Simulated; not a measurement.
# C(110) slab, H on the bottom face, stepped (132 atoms) in motion, part 3 of 3

Wanted: a short trajectory of C(110) slab, H on the bottom face, stepped (132 atoms) with its pair distributions.

Kohn-Sham DFT, PBE+D3(BJ), PAW (set soft_2), plane waves.

The cell: 108 C and 24 H. The main run has no spin polarisation. Only the Γ point is sampled, in a cell whose shortest periodic width is 10 Å.

So far. Step 3 (Dynamics started at 900 K): Over the second half of 59 fs the temperature averages 1184 K with swings of 211 K r.m.s. The conserved energy stays within 0.084 meV/atom, peak to peak. From first frame to last C has the largest mean square displacement, 0.041 Å² at the end; the farthest move is 0.67 Å. The mean temperature of 1184 K lies well off the 900 K of the input, so the thermostat hasn't yet brought the run to equilibrium.

**5. Single point at the last frame**

The last frame is solved once more, with the analyses that the dynamics left out.

File input.yaml:

```yaml
crystal:
  lattice:
    - [10.089, 0.0, 0.0]
    - [0.0, 10.701, 0.0]
    - [0.0, 0.0, 15.93448]
  atoms:
    - { symbol: C, position: [0.87196, 0.17091, 0.37053] }
    - { symbol: C, position: [0.00066, 0.08152, 0.36931] }
    - { symbol: C, position: [0.99597, 0.00215, 0.44895] }
    - { symbol: C, position: [0.87532, 0.25287, 0.44927] }
    - { symbol: C, position: [0.86729, 0.16583, 0.5307] }
    - { symbol: C, position: [0.99853, 0.08859, 0.52467] }
    - { symbol: C, position: [0.99293, 0.00293, 0.60608] }
    - { symbol: C, position: [0.87859, 0.24486, 0.61037] }
    - { symbol: C, position: [0.00197, 0.1185, 0.65943] }
    - { symbol: C, position: [0.12707, 0.16596, 0.37165] }
    - { symbol: C, position: [0.24739, 0.08544, 0.3705] }
    - { symbol: C, position: [0.24824, 0.00488, 0.44971] }
    - { symbol: C, position: [0.12365, 0.25338, 0.44828] }
    - { symbol: C, position: [0.12324, 0.16515, 0.52152] }
    - { symbol: C, position: [0.25504, 0.08752, 0.52396] }
    - { symbol: C, position: [0.25042, 0.99028, 0.59878] }
    - { symbol: C, position: [0.13048, 0.25856, 0.59847] }
    - { symbol: C, position: [0.11434, 0.17064, 0.6687] }
    - { symbol: C, position: [0.26236, 0.08756, 0.66374] }
    - { symbol: C, position: [0.87288, 0.5008, 0.37114] }
    - { symbol: C, position: [0.99983, 0.41706, 0.37004] }
    - { symbol: C, position: [0.99867, 0.33538, 0.44534] }
    - { symbol: C, position: [0.87724, 0.5826, 0.44841] }
    - { symbol: C, position: [0.87511, 0.50637, 0.52735] }
    - { symbol: C, position: [0.99619, 0.42245, 0.51916] }
    - { symbol: C, position: [0.99732, 0.33607, 0.60394] }
    - { symbol: C, position: [0.89578, 0.57587, 0.61186] }
    - { symbol: C, position: [0.98281, 0.45124, 0.65862] }
    - { symbol: C, position: [0.37422, 0.16702, 0.36792] }
    - { symbol: C, position: [0.49886, 0.08114, 0.37166] }
    - { symbol: C, position: [0.49842, 0.99658, 0.44843] }
    - { symbol: C, position: [0.37267, 0.2531, 0.449] }
    [... 94 atom lines left out ...]
    - { symbol: H, position: [0.62863, 0.5604, 0.31571] }
    - { symbol: H, position: [0.7508, 0.35621, 0.31312] }
    - { symbol: H, position: [0.37406, 0.88824, 0.31326] }
    - { symbol: H, position: [0.49747, 0.69003, 0.31447] }
    - { symbol: H, position: [0.62245, 0.89497, 0.31342] }
    - { symbol: H, position: [0.75212, 0.69333, 0.31347] }
kpoints:
  mp_grid: { grid: [1, 1, 1] }
hamiltonian:
  xc: pbe
  dispersion: d3bj
scf:
  occupations: { method: gaussian, width: 0.05 }
output:
  forces: true
  populations: true
  dos:
    method: { smearing: { sigma: 0.15 } }
    de: 0.1
    projected:
      site_lists:
        C: [C]
        H: [H]
        hydrogen: [108, 109, 110, 111, 112, 113, 114, 115, 116, 117, 118, 119, 120, 121, 122, 123, 124, 125, 126, 127, 128, 129, 130, 131]
  eigenvalues: true
  write_density: true
  write_potential: true
  volumetric_format: npy
  elf: true
```

On the command line:

```bash
$ dft run input.yaml --threads 4 --pin off --max-ram 8192MiB --backend cpu --events-out ev --progress --plain --runs-dir out
```

Numbers of over 12 decimals in the logs are rounded to 6 here.

The log of the run:

```text
[...]
Crystal: 132 atoms, lattice volume = 1720.325 Å³
Basis set: ecut = 420 eV, 33671 PW (Γ), exchange–correlation on 144×144×216 points (8 copies of the dense FFT grid, shifted against one another)
Bands: 360, of which v1, the nominal top of the filled ones, is band 228 counted from 1 (227 counted from 0)
Symmetry: 1 space group operations
[...]
k-points: 1
[...]
SCF iter   1: F=—  HF=-27440.394776 eV  |F-HF|=—  |Δ(HF+E_count)|=         —  Δρ=1.23e-2  dr2=8.39e0  ethr=1.77e-3  ⟨swp⟩=7.0  Hψ=1885  notcnv=0  defer=113
[...]
SCF iter  13: F=-27438.815492 eV  HF=-27438.815492 eV  |F-HF|=4.62e-8  |Δ(HF+E_count)|=   7.35e-9  Δρ=1.65e-6  dr2=6.88e-8  ethr=2.19e-11  ⟨swp⟩=9.0  Hψ=2386  notcnv=0
SCF 1 converged in 13 iterations: F = -27438.815492 eV  dr2 = 6.88e-8
[...]
WARN: The output density's exchange-correlation potential varies sharply where the density is thin. Do not read a vacuum level from v_tot or v_xc, or from such a field of the output density. On a cell that repeats whose density bears no net charge and no dipole along the vacuum's axis use v_es (v_loc + v_h of the components); [...]
SCF converged after 13 iterations
Free energy (F): -27438.815492 eV
[...]
Internal energy: -27438.815492 eV  (E = F + TS)
E sigma→0 (E₀):  -27438.815492 eV
Fermi energy:    2.774756 eV
[...]
--- Forces (eV/Å), atoms counted from 1 ---
  atom   1  C      1.22898937    -2.84317763     0.30608608
  atom   2  C     -0.74049328     2.59900095     0.89146802
  atom   3  C      1.14739988    -0.96220062    -0.46798029
  atom   4  C     -1.69606908    -0.59892329    -0.17954351
  atom   5  C      3.04610073     1.29213288    -0.12142788
  atom   6  C     -1.21968211    -1.30034709    -0.09311272
  atom   7  C      2.37627433     1.26713626    -0.39770243
  atom   8  C      3.05928481    -0.67301922    -1.31343842
  atom   9  C     -5.14099995    -2.47293035     0.87921235
  atom  10  C     -1.64867802     0.26211248    -1.81980747
  atom  11  C      1.20157913     0.32374636    -0.43452205
  atom  12  C      1.16618151    -1.83516889    -1.88210048
  atom  13  C      0.80460463    -0.85520715    -1.44173905
  atom  14  C      0.91762580     2.08966813     1.57062335
[...]
atom 131  H      0.18261869    -0.63063986     0.41573725
  atom 132  H     -0.27182855     0.06742139    -0.08406646
  max |Σ_I F_I| component: 3.93e-4 eV/Å
--- Band table (eV) ---
[...]
--- Löwdin populations: 132 sites ---
  site symbol       q [e]
     0      C      4.1267
     1      C      4.1226
     2      C      3.9762
[...]
131      H      0.8435
  spilling = 0.006019 (of n_electrons = 456.000000)
```

Elapsed: 63 s, on 4 threads of Arm Neoverse N1, shared host; peak memory 1.9 GiB; 4.1 min of CPU time.

The program notes that the exchange-correlation potential is rough where the density is thin.

The run gave:

```yaml
free_energy: -27438.8155 eV
free_energy_per_atom: -207.8698 eV/atom
scf_cycles: 13
r_m_s_force_component: 1.459 eV/Å
longest_force: 7.5 eV/Å
fermi_energy: 2.775 eV
spacing_of_highest_filled_and_lowest_empty_level: 0.9344 eV
spilling_of_the_projection: 0.006019
```

Neighbours are counted within 1.85 Å (C-C), 1.34 Å (C-H), the cutoffs taken from the dynamics.

Length of the force by element and coordination:

```tsv
element	coordination	atoms	mean length of the force (eV/Å)	spread	least	most
C	all	108	2.51	1.13	0.486	7.50
C	2	2	3.96	1.81	2.14	5.77
C	3	18	3.14	1.22	1.33	6.36
C	4	88	2.35	1.02	0.486	7.50
H	all	24	0.822	0.594	0.191	2.85
```

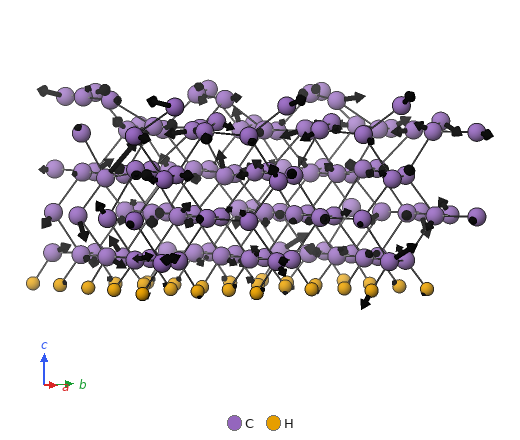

Forces as arrows; the longest in the cell is 7.50 eV/Å. Some periodic images of atoms are drawn too.

Löwdin charges by element and coordination (they lack the spilled electrons, 0.021 e an atom on average):

```tsv
element	coordination	atoms	mean charge (e)	spread	least	most
C	all	108	-0.0095	0.0643	-0.139	0.113
C	2	2	-0.0231	0.0756	-0.0987	0.0524
C	3	18	0.0093	0.0526	-0.0806	0.113
C	4	88	-0.013	0.0655	-0.139	0.0535
H	all	24	0.157	0.0114	0.130	0.185
```

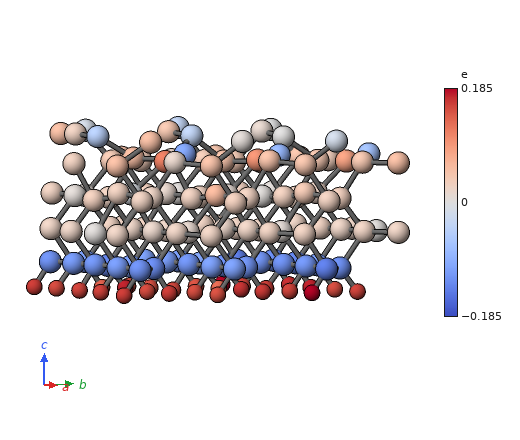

Atoms coloured by Löwdin charge. Some periodic images of atoms are drawn too.

By region:

```tsv
region	atoms	mean length of the force (eV/Å)
slab	108	2.51
hydrogen	24	0.822
```

States in the cell by windows of 1 eV, zero at the Fermi level; the larger projections on atomic orbitals stand beside the total:

```tsv
from (eV)	to (eV)	total	C p	C s	H s	hydrogen
-18	-17	15.8	6.3	9.0	0.4	0.4
-17	-16	22.2	8.3	13.1	0.6	0.6
-16	-15	17.7	6.8	10.1	0.6	0.6
-15	-14	10.3	4.7	5.3	0.3	0.3
-14	-13	14.4	7.3	6.6	0.4	0.4
-13	-12	28.8	17.4	9.9	1.3	1.3
-12	-11	20.0	12.4	6.3	1.2	1.2
-11	-10	18.7	13.2	4.6	0.8	0.8
-10	-9	21.1	16.1	3.5	1.3	1.3
-9	-8	36.7	29.2	4.6	2.6	2.6
-8	-7	37.5	31.7	3.8	1.7	1.7
-7	-6	36.3	31.2	2.7	2.3	2.3
-6	-5	45.9	40.8	2.3	2.6	2.6
-5	-4	33.8	30.9	1.3	1.5	1.5
-4	-3	33.0	30.6	1.0	1.3	1.3
-3	-2	14.5	13.4	0.5	0.5	0.5
-2	-1	12.1	11.2	0.7	0.1	0.1
-1	0	7.8	7.1	0.6	0.0	0.0
0	1	6.3	5.5	0.7	0.0	0.0
1	2	10.3	7.5	1.1	0.6	0.6
2	3	12.7	5.9	1.8	1.9	1.9
3	4	13.2	5.7	2.7	1.2	1.2
4	5	25.8	10.8	5.7	1.9	1.9
```

Between -23 and -18 eV lie 29 more states.

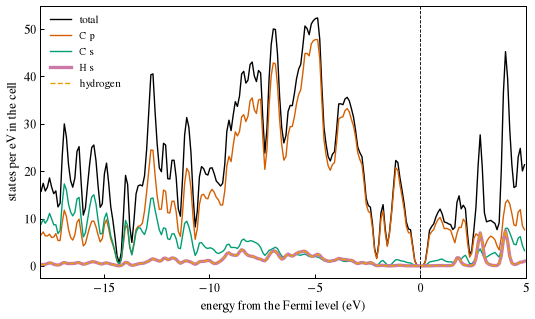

Total and projected density of states, with the broadening of the input.

The levels nearest the highest filled one (over half full), pooled over k-points and spins:

```tsv
level less the highest filled one (eV)	occupation
-0.691	2
-0.611	2
-0.506	2
-0.389	2
-0.253	2
0	2
0.934	0
1.17	0
1.36	0
1.51	0
1.73	0
1.95	0
```

Planar average of the electrostatic potential energy along the normal, with the Fermi level as zero, after a running mean with a triangular window 4 Å wide at its base:

```tsv
height (Å)	potential energy (eV)
0.0	3.79
0.6	3.59
1.3	3.34
1.9	3.13
2.5	2.90
3.1	2.46
3.8	1.00
4.4	-1.54
5.0	-4.73
5.8	-8.99
6.3	-10.85
6.9	-12.06
7.5	-12.08
8.3	-12.14
8.9	-11.72
9.4	-10.80
10.0	-8.60
10.8	-4.01
11.4	-0.13
12.0	2.80
12.7	4.41
13.3	4.61
13.9	4.48
14.5	4.29
15.2	4.04
15.8	3.84
```

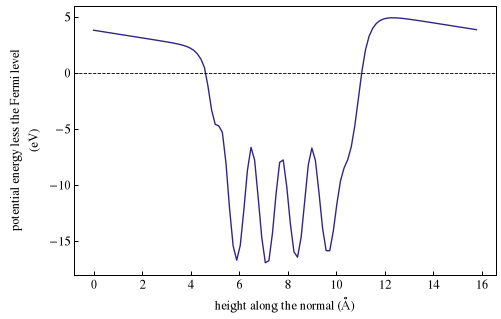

Planar average of the electrostatic potential energy; the dashed line is the Fermi level.

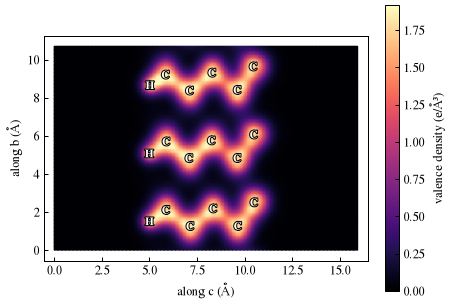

Valence density in the cb plane at fractional x = 0.001, with atoms of C and H within 0.2 Å of it. It is the smooth field of the valence electrons, not physical close to the nuclei. The map starts off the cell's origin, so that atoms lie inside it.

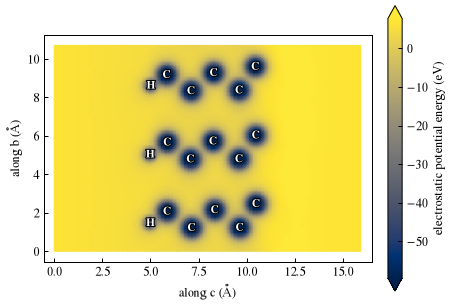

Electrostatic potential energy in the cb plane at fractional x = 0.001, with atoms of C and H within 0.2 Å of it. With pseudopotentials it is smooth inside the atoms' cores, unlike the true potential. The map starts off the cell's origin, so that atoms lie inside it.

Mean Löwdin charges: C -0.01, H +0.16 e (they miss 0.60 % of the electrons, so they add up to more than the cell's charge). Charges this small depend on the projection, at times even in sign. The largest share in the top eV of filled states is C p (93 % of the projected weight), and in the lowest eV of empty states C p (88 % of the projected weight). The potential slopes across the vacuum by 0.34 eV/Å: the slab bears a dipole, and with periodic images along the normal there is no flat vacuum level to read.

The surroundings of C34, which bears the longest force among the free atoms, nearest first, numbered as they follow in the input and with coordinates relative to it.

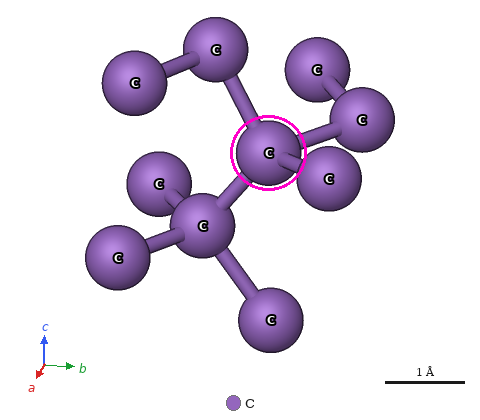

The atoms of the table, within 2.5 Å (arrows a, b, c point along x, y, z); some may hide others; the central atom is ringed.

```tsv
atom	x	y	z	distance (Å)	bonds	Löwdin charge (e)	Fx	Fy	Fz (eV/Å)
C34	0.00	0.00	0.00	0.00	4	0.03	-0.69	5.12	5.43
C31	-0.03	-0.85	-1.11	1.40	4	0.02	2.16	0.38	-3.40
C33	-1.16	0.98	0.06	1.51	4	0.03	-2.99	-0.07	1.02
C35	-0.09	-0.72	1.33	1.52	4	0.03	-1.20	-0.05	0.70
C61	1.18	1.03	0.26	1.58	4	-0.01	2.82	-1.88	-0.93
C30	-0.03	0.05	-2.34	2.34	4	-0.12	0.43	2.23	-1.32
C95	-1.23	-1.66	-1.14	2.36	4	0.03	-3.05	-1.19	-1.56
C104	1.22	-1.69	-1.10	2.36	4	0.02	2.13	-0.81	-0.31
C108	1.25	-1.50	1.36	2.38	3	0.08	-2.09	-2.23	-0.32
C15	-2.49	0.12	0.09	2.49	4	0.01	-0.76	-0.58	-0.19
```

The column of bonds counts only the pairs C-C within 1.85 Å, C-H within 1.34 Å; other neighbours, such as metal atoms beside each other in a compound, aren't counted, and periodic images can show an atom twice.

**6. Outcome**

| Quantity | Value |
| --- | --- |
| mean temperature, second half | 1184 K |
| temperature swing, second half | 211.3 K |
| slope of the conserved energy against time, by least squares | -0.0173 meV/atom/ps |
| free energy per atom | -207.8698 eV/atom |
| r.m.s. force component | 1.459 eV/Å |
| gap (highest filled to lowest empty level) | 0.9344 eV |
| wall time of the 3 DFT runs | 32 min |

**Reading.** Over the second half of 59 fs the temperature averages 1184 K with swings of 211 K r.m.s. The conserved energy stays within 0.084 meV/atom, peak to peak. The mean temperature of 1184 K lies well off the 900 K of the input, so the thermostat hasn't yet brought the run to equilibrium. The count of bonds goes from 213 in the first frame to 217 in the last, by one set of cutoffs: 1 pairs passed out of them and 5 came within. The run spans 0.06 ps, too short for its means to be equilibrium values. With the cutoffs above, 81 % of C atoms have 4 and all H atoms have 1 bonded neighbour. Between filled and empty levels lie 0.934 eV at Γ alone; the mesh holds the band edges only if they fold onto it, so the gap at this level can be narrower or closed, and states at the surface or the caps may set it.

**Limits.** The slab bears a dipole and has periodic images along its normal, so a spurious field crosses the vacuum.

[Logs are printed without paths, hosts, clocks, repeated set-up lines and the standing remarks that a program may print on its own settings, such as how far it seeks lower states.]

[Hosts, paths, dates, database ids (printed as entryN), source tags and the programs' standing remarks are cut or masked in the printed files.]
